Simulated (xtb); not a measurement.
## Run report: C2H6OSSi (charge −1), calculation of the molecule and its ions (part 1 of 2)

System: C2H6OSSi, charge −1, multiplicity 2, SMILES C[C]([O-])S[SiH3].
Method: GFN1-xTB (xtb 6.7.1).

The run did not end well. The geometry was optimised with GFN1-xTB.

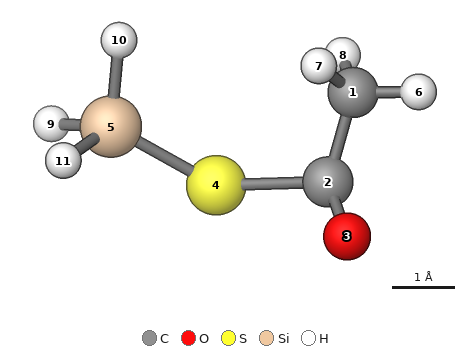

The structure as given in the input (ball-and-stick view, seen on its broad side; atoms are numbered from 1 in the order of the input).

The input (mol.xyz):
```
11

C      0.19211     1.05171    -1.53728
C     -0.79309    -0.11202    -1.47267
O     -0.72236    -1.04911    -2.27640
S     -1.19950    -0.52774     0.42146
Si     0.03669    -0.79214     2.00901
H      0.24045     1.38854    -2.57380
H      1.19160     0.73325    -1.22552
H     -0.13279     1.87531    -0.90334
H     -0.66310    -0.63002     3.27667
H      1.14896     0.14446     2.12704
H      0.70104    -2.08222     2.15484
```

Hardware: 1 thread of Intel Xeon @ 2.50GHz (Skylake/Cascade Lake), 189 GiB of memory available, shared host.

Run as:
```bash
xtb mol.xyz --gfn 1 --chrg -1 -u 1 --vipea --acc 10 > xtb.out
```

The program's output:
```
* xtb version 6.7.1
   ID    Z sym.   atoms
    1    6 C      1, 2
    2    8 O      3
    3   16 S      4
    4   14 Si     5
    5    1 H      6-11

           -------------------------------------------------
          |                Calculation Setup                |
           -------------------------------------------------

          program call               : xtb mol.xyz --gfn 1 --chrg -1 -u 1 --vipea --acc 10
          coordinate file            : mol.xyz
          omp threads                :                     1

           -------------------------------------------------
          |                 G F N 1 - x T B                 |
           -------------------------------------------------

      * Hamiltonian:
        H0-scaling (s, p, d)           1.850000    2.250000    2.000000
        zeta-weighting                 0.000000
      * Dispersion:
        s8                             2.400000
        a1                             0.630000
        a2                             5.000000
        s9                             0.000000
      * Repulsion:
        kExp                           1.500000
        rExp                           1.000000
      * Coulomb:
        alpha                          2.000000
        third order                    atomic
        anisotropic                    false
      * Halogen bond correction:
        rad-scale                      1.300000
        damping                        0.440000

          ...................................................
          :                      SETUP                      :
          :.................................................:
          :  # basis functions                  44          :
          :  # atomic orbitals                  42          :
          :  # shells                           24          :
          :  # electrons                        31          :
          :  # halogen bonds                     0          :
          :  max. iterations                   250          :
          :  Hamiltonian                  GFN1-xTB          :
          :  restarted?                      false          :
          :  GBSA solvation                  false          :
          :  PC potential                    false          :
          :  electronic temp.          300.0000000     K    :
          :  accuracy                   10.0000000          :
          :  -> integral cutoff          0.2000000E+02      :
          :  -> integral neglect         0.1000000E-06      :
          :  -> SCF convergence          0.1000000E-04 Eh   :
          :  -> wf. convergence          0.2000000E-03 e    :
          :  Broyden damping             0.4000000          :
          :  net charge                         -1          :
          :  unpaired electrons                  1          :
          ...................................................

 iter      E             dE          RMSdq      gap      omega  full diag
   1    -17.9568130 -0.179568E+02  0.711E+00    1.60       0.0  T
   2    -18.0721178 -0.115305E+00  0.435E+00    1.93       1.0  T
   3    -18.0829364 -0.108186E-01  0.217E+00    1.72       1.0  T
   4    -18.0960246 -0.130882E-01  0.231E-01    1.79       1.0  T
   5    -18.0962947 -0.270079E-03  0.754E-02    1.80       1.0  T
   6    -18.0963227 -0.280899E-04  0.227E-02    1.80       1.3  T
   7    -18.0963239 -0.113557E-05  0.684E-03    1.80       4.4  T
   8    -18.0963247 -0.853531E-06  0.243E-03    1.80      12.4  T
   9    -18.0963247 -0.240720E-08  0.977E-04    1.80      30.9  T
  10    -18.0963248 -0.130178E-07  0.482E-05    1.80     625.8  T

   *** convergence criteria satisfied after 10 iterations ***

         #    Occupation            Energy/Eh            Energy/eV
      -------------------------------------------------------------
         1        2.0000           -0.6593944             -17.9430
       ...           ...                  ...                  ...
        10        2.0000           -0.3220370              -8.7631
        11        2.0000           -0.3025519              -8.2329
        12        2.0000           -0.3006829              -8.1820
        13        2.0000           -0.2690753              -7.3219
        14        2.0000           -0.2369227              -6.4470
        15        2.0000           -0.2360842              -6.4242
        16        1.0000           -0.1147675              -3.1230 (HOMO)
        17                         -0.0487080              -1.3254 (LUMO)
        18                          0.0084028               0.2287
        19                          0.0216523               0.5892
        20                          0.0320894               0.8732
        21                          0.0450806               1.2267
       ...                                ...                  ...
        42                          1.6462035              44.7955
      -------------------------------------------------------------
                  HL-Gap            0.0660596 Eh            1.7976 eV
             Fermi-level           -0.1285818 Eh           -3.4989 eV

 SCC (total)                   0 d,  0 h,  0 min,  0.026 sec
 SCC setup                      ...        0 min,  0.000 sec (  0.687%)
 Dispersion                     ...        0 min,  0.000 sec (  0.399%)
 classical contributions        ...        0 min,  0.000 sec (  0.131%)
 integral evaluation            ...        0 min,  0.006 sec ( 22.431%)
 iterations                     ...        0 min,  0.007 sec ( 28.347%)
 molecular gradient             ...        0 min,  0.012 sec ( 46.256%)
 printout                       ...        0 min,  0.000 sec (  1.618%)

         :::::::::::::::::::::::::::::::::::::::::::::::::::::
         ::                     SUMMARY                     ::
         :::::::::::::::::::::::::::::::::::::::::::::::::::::
         :: total energy             -17.954876842626 Eh    ::
         :: gradient norm              0.000038498847 Eh/a0 ::
         :: HOMO-LUMO gap              1.797572242108 eV    ::
         ::.................................................::
         :: SCC energy               -18.096324751492 Eh    ::
         :: -> electrostatic           0.147228226140 Eh    ::
         :: repulsion energy           0.145531385865 Eh    ::
         :: dispersion energy         -0.004083476998 Eh    ::
         :: halogen bond corr.         0.000000000000 Eh    ::
         :: add. restraining           0.000000000000 Eh    ::
         :: total charge              -1.000000000000 e     ::
         :::::::::::::::::::::::::::::::::::::::::::::::::::::

           -------------------------------------------------
          |        vertical delta SCC IP calculation        |
           -------------------------------------------------

 iter      E             dE          RMSdq      gap      omega  full diag
   1    -17.8168327 -0.178168E+02  0.145E+00    3.30       0.0  T
   2    -17.8567967 -0.399641E-01  0.964E-01    2.01       1.0  T
   3    -17.8635932 -0.679641E-02  0.595E-01    2.34       1.0  T
   4    -17.8643351 -0.741962E-03  0.421E-01    2.29       1.0  T
   5    -17.8644382 -0.103115E-03  0.140E-01    2.30       1.0  T
   6    -17.8644490 -0.107357E-04  0.206E-02    2.30       1.5  T
   7    -17.8644517 -0.271704E-05  0.685E-03    2.30       4.4  T
   8    -17.8644518 -0.798877E-07  0.158E-03    2.30      19.0  T
   9    -17.8644518 -0.113388E-07  0.666E-04    2.30      45.3  T
     SCC iter.                  ...        0 min,  0.007 sec
     gradient                   ...        0 min,  0.011 sec
------------------------------------------------------------------------
empirical IP shift (eV):    4.8455
delta SCC IP (eV):    1.4641
------------------------------------------------------------------------
           -------------------------------------------------
          |        vertical delta SCC EA calculation        |
           -------------------------------------------------

 iter      E             dE          RMSdq      gap      omega  full diag
   1    -17.8992287 -0.178992E+02  0.324E+00    2.16       0.0  T
   2    -18.0261626 -0.126934E+00  0.291E+00    1.44       1.0  T
   3    -18.0973688 -0.712062E-01  0.114E+00    1.73       1.0  T
   4    -18.1052442 -0.787537E-02  0.128E+00    1.70       1.0  T
   5    -18.1136162 -0.837204E-02  0.119E+00    1.70       1.0  T
   6    -18.1354476 -0.218314E-01  0.137E+00    1.70       1.0  T
   7    -18.1155654  0.198822E-01  0.136E+00    1.69       1.0  T
   8   -185.2379300 -0.167122E+03  0.323E+01    0.68       1.0  T
   9   -182.1855957  0.305233E+01  0.322E+01    0.67       1.0  T
  10   -214.8629861 -0.326774E+02  0.331E+01    0.69       1.0  T
  11    -26.8066615  0.188056E+03  0.116E+01    0.22       1.0  T
  12   -132.1999922 -0.105393E+03  0.302E+01    0.65       1.0  T
  13    -18.1876922  0.114012E+03  0.271E+00    1.23       1.0  T
  14    -18.5172589 -0.329567E+00  0.407E+00    0.84       1.0  T
  15    -18.6566559 -0.139397E+00  0.461E+00    0.65       1.0  T
  16    -18.0713198  0.585336E+00  0.326E+00    1.13       1.0  T
  17    -18.0648338  0.648598E-02  0.315E+00    1.32       1.0  T
  18    -18.0576339  0.719984E-02  0.539E+00    0.71       1.0  T
  19    -18.0972068 -0.395729E-01  0.605E+00    0.56       1.0  T
  20    -18.0801399  0.170669E-01  0.577E+00    0.63       1.0  T
  21    -18.0460257  0.341143E-01  0.462E+00    0.93       1.0  T
  22    -18.0618639 -0.158382E-01  0.336E+00    1.28       1.0  T
  23    -18.0902154 -0.283515E-01  0.260E+00    1.49       1.0  T
  24    -18.0981670 -0.795169E-02  0.238E+00    1.56       1.0  T
  25    -18.0922087  0.595834E-02  0.294E+00    1.49       1.0  T
  26    -18.0987462 -0.653747E-02  0.247E+00    1.57       1.0  T
  27    -18.1063793 -0.763317E-02  0.212E+00    1.62       1.0  T
  28    -18.1104856 -0.410622E-02  0.195E+00    1.64       1.0  T
  29    -18.1113968 -0.911221E-03  0.190E+00    1.64       1.0  T
  30    -18.1125913 -0.119454E-02  0.183E+00    1.65       1.0  T
  31    -18.1150102 -0.241883E-02  0.171E+00    1.65       1.0  T
  32    -18.1174480 -0.243786E-02  0.160E+00    1.66       1.0  T
  33    -18.1194595 -0.201145E-02  0.152E+00    1.67       1.0  T
  34    -18.1209935 -0.153403E-02  0.148E+00    1.67       1.0  T
  35    -18.1212607 -0.267179E-03  0.148E+00    1.67       1.0  T
  36    -18.1182276  0.303310E-02  0.153E+00    1.67       1.0  T
  37    -18.1140749  0.415266E-02  0.164E+00    1.66       1.0  T
  38    -18.1127207  0.135426E-02  0.170E+00    1.66       1.0  T
  39    -18.1150117 -0.229099E-02  0.161E+00    1.66       1.0  T
  40    -18.1331394 -0.181277E-01  0.147E+00    1.67       1.0  T
  41    -18.2618815 -0.128742E+00  0.233E+00    1.55       1.0  T
  42    -18.7261187 -0.464237E+00  0.386E+00    1.16       1.0  T
  43    -21.6271359 -0.290102E+01  0.754E+00    0.27       1.0  T
  44    -18.9606090  0.266653E+01  0.431E+00    1.07       1.0  T
  45    -21.8588473 -0.289824E+01  0.773E+00    0.24       1.0  T
  46    -20.0172704  0.184158E+01  0.577E+00    0.68       1.0  T
  47    -37.3194684 -0.173022E+02  0.153E+01    0.16       1.0  T
  48    -97.3972397 -0.600778E+02  0.248E+01    0.24       1.0  T
  49   -189.8042857 -0.924070E+02  0.308E+01    0.54       1.0  T
  50   -217.6847956 -0.278805E+02  0.288E+01    0.49       1.0  T
  51   -218.3218580 -0.637062E+00  0.288E+01    0.50       1.0  T
  52   -225.4331380 -0.711128E+01  0.276E+01    0.68       1.0  T
  53   -227.3479359 -0.191480E+01  0.271E+01    0.90       1.0  T
  54   -230.0955060 -0.274757E+01  0.259E+01    0.70       1.0  T
  55   -229.2542548  0.841251E+00  0.259E+01    0.56       1.0  T
  56   -228.0745692  0.117969E+01  0.250E+01    0.36       1.0  T
  57   -227.3717672  0.702802E+00  0.252E+01    0.27       1.0  T
  58   -226.7309576  0.640810E+00  0.254E+01    0.22       1.0  T
  59   -218.7211737  0.800978E+01  0.280E+01    0.22       1.0  T
  60   -206.0983503  0.126228E+02  0.346E+01    1.16       1.0  T
  61   -206.2388608 -0.140511E+00  0.345E+01    0.92       1.0  T
  62   -205.2819948  0.956866E+00  0.359E+01    2.95       1.0  T
  63   -205.2584033  0.235915E-01  0.360E+01    3.10       1.0  T
  64   -205.2017875  0.566158E-01  0.358E+01    2.75       1.0  T
  65   -205.1278713  0.739161E-01  0.348E+01    1.97       1.0  T
  66   -205.1092672  0.186041E-01  0.345E+01    1.35       1.0  T
  67   -205.1530633 -0.437961E-01  0.343E+01    1.25       1.0  T
  68   -205.0409891  0.112074E+00  0.345E+01    0.89       1.0  T
```

The xtb run behind this (11 atoms in its input) lasted 0.65 s of wall time on one thread of Intel Xeon at 2.5 GHz (Skylake/Cascade Lake). The machine was shared with other jobs, which can slow a run.
